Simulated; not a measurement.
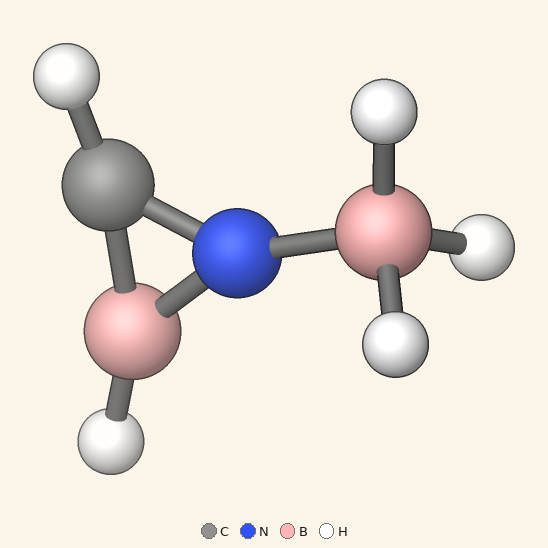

Rendered structure (ball-and-stick style).

Computed geometry: PBE-D4/def2-SVP optimisation. No frequency run is at hand to confirm it as a minimum.

> Count the atoms of each element.

CH5B2N, 9 atoms: 1 carbon, 5 hydrogen, 2 boron and 1 nitrogen.

> Which point group does it belong to?

Cs.

> How many bonds of each kind are drawn?

4 B–H, 2 B–N, 1 C–N, 1 C–B, 1 C–H. Sticks follow a distance rule.

> How many atoms are distinct by symmetry?

8: 1 C, 1 N, 1 B, 1 B, 2 H, 1 H, 1 H, 1 H.

A run of the calculation behind this (9 atoms in its input) needed 19 s of wall time on 2 threads of Intel Xeon Platinum 8259CL. The host was shared, so the time is rough. The program was a development build.
